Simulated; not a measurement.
```sh
dft run in.yaml --threads 2 --pin off --events-out ev --progress --plain --max-ram 4352MiB
```

```yaml
crystal:
  periodic: [false, false, false]
  atoms:
    - {symbol: O, position_ang: [-0.433390, -0.100612, -0.187491]}
    - {symbol: Na, position_ang: [1.176042, 1.408241, -0.024529]}
    - {symbol: H, position_ang: [-1.197867, -0.206942, 0.388682]}
    - {symbol: H, position_ang: [-0.521991, -0.794100, -0.850011]}
basis:
  gaussian: {orbitals: def2-TZVPP}
total_charge: 1
correlation: {method: ccsd_t}
```

What structure does this define?

It has 4 atoms: 2 hydrogen, 1 sodium and 1 oxygen (H2NaO(+)). All atoms lie on one plane. Coordination: 1 O trigonal planar.

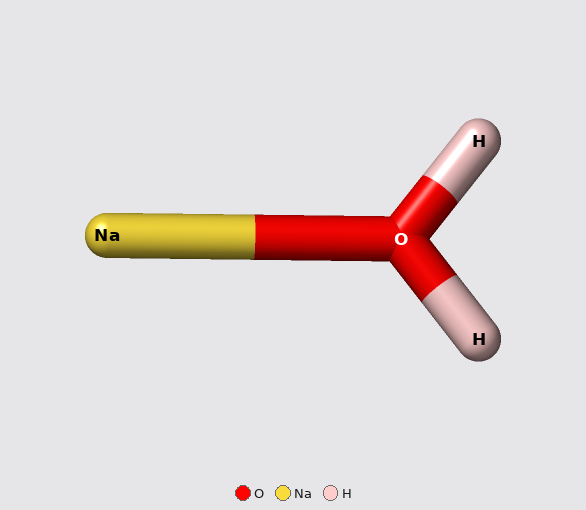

The CCSD(T)/def2-TZVPP run behind this (4 atoms in its input) took 2 s of wall time on 2 threads of Arm Neoverse V2. The host was shared with other jobs. The program was a development build.
